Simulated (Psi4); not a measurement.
# B3LYP/def2-TZVP (Cholesky decomposition, cholesky tolerance 0.001, sweep point 6) run of NaNH2 (SMILES [NH2][Na])

What is the vertical electron affinity of NaNH2 at B3LYP/def2-TZVP (Cholesky decomposition, cholesky tolerance 0.001, sweep point 6)? 

The results are computed with Psi4 1.11.

2 further runs of the same task are left out: 2 set aside as unsound or not needed.

### 1 Starting point

NaNH2 has 4 atoms, charge 0, and is taken as a singlet. As SMILES, `[NH2][Na]`. The coordinates come from a PBE0-D4/def2-TZVP relaxation.

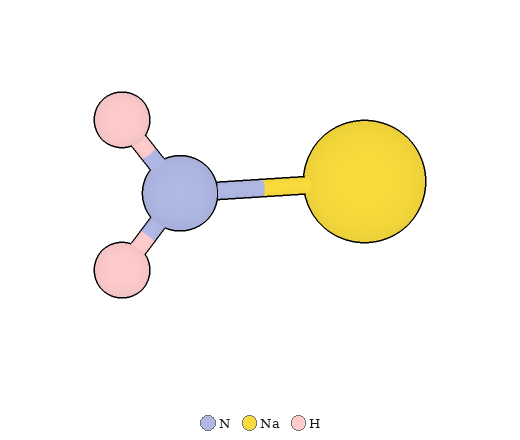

Viewed from a chosen angle; nitrogen light blue, sodium yellow, hydrogen pink.

### 2 The energy at B3LYP/def2-TZVP (Cholesky decomposition, cholesky tolerance 0.001, sweep point 6)

File h2nna.inp:

```
memory 1600 mb

molecule {
  0 1
  N     -0.35640235     0.09883268    -0.12509987
  Na     3.09121399    -0.37756728     1.68733646
  H     -1.93602441    -0.96224854     0.10676953
  H     -0.69390743     1.12703266    -1.70755653
  units bohr
  symmetry c1
}

set puream true
set scf_type cd
set dft_radial_points 99
set dft_spherical_points 590
set cholesky_tolerance 0.001

e_tot, wfn = energy("b3lyp/def2-TZVP", return_wfn=True)
```

Command:

```sh
$ psi4 h2nna.inp h2nna.out -n 1
```

h2nna.out:

```text
[...]
  Running in c1 symmetry.
[...]
  Nuclear repulsion =   31.404441875116397
[...]
  Multiplicity = 1
[...]
  Nalpha       = 10
  Nbeta        = 10
[...]
    Number of basis functions: 75
[...]
   @RKS iter   1:  -217.78294767888698   -3.76013e-02   1.41114e-02 DIIS/ADIIS
[...]
   @RKS iter  10:  -218.27088933016407   -2.53820e-08   3.48340e-07 DIIS
[...]
    Orbital Energies [Eh]
    ---------------------
    Doubly Occupied:
       1A    -38.466558     2A    -14.176553     3A     -2.207313
       4A     -1.140392     5A     -1.139280     6A     -1.136095
       7A     -0.702001     8A     -0.354840     9A     -0.233353
      10A     -0.139554
[...]
  @RKS Final Energy:  -218.27088933016407
   => Energetics <=
    Nuclear Repulsion Energy =             31.4044418751163974
    One-Electron Energy =                -367.1388353457614357
    Two-Electron Energy =                 135.3617439822943425
    DFT Exchange-Correlation Energy =     -17.8982398418133712
    Empirical Dispersion Energy =           0.0000000000000000
    VV10 Nonlocal Energy =                  0.0000000000000000
    Total Energy =                       -218.2708893301640671
[...]
 Multipole Moments:
 ------------------------------------------------------------------------------------
     Multipole            Electronic (a.u.)      Nuclear  (a.u.)        Total (a.u.)
 ------------------------------------------------------------------------------------
 L = 1.  Multiply by 2.5417464519 to convert [e a0] to [Debye]
 Dipole X            :          5.7117476           -3.6399827            2.0717649
 Dipole Y            :         -0.6544996            0.3590637           -0.2954359
 Dipole Z            :          3.1579524           -2.0792038            1.0787486
 Magnitude           :                                                    2.3543982
[...]
```

Run time: 9.3 s. Hardware: 1 thread of AMD EPYC 7R43 (Zen 3), shared host; peak memory 0.65 GiB.

### 3 The doublet anion

File job.inp:

```
memory 1.6 GB

molecule {
  -1 2
  N     -0.35640235     0.09883268    -0.12509987
  Na     3.09121399    -0.37756728     1.68733646
  H     -1.93602441    -0.96224854     0.10676953
  H     -0.69390743     1.12703266    -1.70755653
  units bohr
  symmetry c1
}

set globals {
  basis                def2-TZVP
  reference            uks
  puream               true
  scf_type             cd
  dft_radial_points    99
  dft_spherical_points 590
  cholesky_tolerance   0.001
  maxiter              150
}

energy("b3lyp")
```

Command:

```sh
$ psi4 job.inp job.out -n 1
```

job.out:

```text
[...]
  Running in c1 symmetry.
[...]
  Nuclear repulsion =   31.404441875116397
[...]
  Multiplicity = 2
[...]
  Nalpha       = 11
  Nbeta        = 10
[...]
    Number of basis functions: 75
[...]
   @UKS iter   1:  -217.69509707506668    5.02493e-02   1.47703e-02 DIIS/ADIIS
[...]
   @UKS iter  10:  -218.28407601503935   -1.49658e-07   5.77055e-07 DIIS
[...]
   @S^2 Observed:                7.503598936E-01
[...]
    Orbital Energies [Eh]
    ---------------------
    Alpha Occupied:
       1A    -38.272487     2A    -14.041327     3A     -2.014430
       4A     -0.947696     5A     -0.946696     6A     -0.943803
       7A     -0.570922     8A     -0.224519     9A     -0.095675
      10A     -0.006122    11A      0.039064
    Alpha Virtual:
      12A      0.117955    13A      0.126536    14A      0.131759
      15A      0.171624    16A      0.258276    17A      0.268742
      18A      0.297846    19A      0.307024    20A      0.330929
      21A      0.349897    22A      0.350646    23A      0.370354
      24A      0.397951    25A      0.471448    26A      0.604275
[...]
  @UKS Final Energy:  -218.28407601503935
   => Energetics <=
    Nuclear Repulsion Energy =             31.4044418751163974
    One-Electron Energy =                -370.4113381344021150
    Two-Electron Energy =                 138.7118831779867207
    DFT Exchange-Correlation Energy =     -17.9890629337403318
    Empirical Dispersion Energy =           0.0000000000000000
    VV10 Nonlocal Energy =                  0.0000000000000000
    Total Energy =                       -218.2840760150393464
[...]
 Multipole Moments:
 ------------------------------------------------------------------------------------
     Multipole            Electronic (a.u.)      Nuclear  (a.u.)        Total (a.u.)
 ------------------------------------------------------------------------------------
 L = 1.  Multiply by 2.5417464519 to convert [e a0] to [Debye]
 Dipole X            :          2.2690042           -3.6399827           -1.3709785
 Dipole Y            :         -0.2396919            0.3590637            0.1193718
 Dipole Z            :          1.2781473           -2.0792038           -0.8010565
 Magnitude           :                                                    1.5923326
[...]
```

It took 14 s on 1 thread of AMD EPYC 7R43 (Zen 3), shared host; peak memory 0.65 GiB.

### 4 Outcome

Level: B3LYP/def2-TZVP (Cholesky decomposition, cholesky tolerance 0.001, sweep point 6).

| quantity | value |
| --- | --- |
| singlet NaNH2: total energy | -218.27089 Eh |
| singlet NaNH2: dipole moment | 5.98 D |
| singlet NaNH2: HOMO energy | -3.80 eV |
| singlet NaNH2: LUMO energy | -1.57 eV |
| singlet NaNH2: HOMO–LUMO gap | 2.23 eV |
| doublet anion: total energy | -218.28408 Eh |
| doublet anion: HOMO energy (highest over α and β) | 1.06 eV |
| doublet anion: LUMO energy (lowest over α and β) | 2.43 eV |
| doublet anion: ⟨S²⟩ | 0.750 |
| vertical electron affinity (to the doublet anion) | 0.359 eV |

In words: At fixed nuclei the extra electron is bound by 0.36 eV (34.6 kJ/mol). The basis has no diffuse functions, so the error can be as large as this value. The HOMO (doublet anion) lies at positive energy, 1.06 eV; only total energies tell whether the electron is bound.
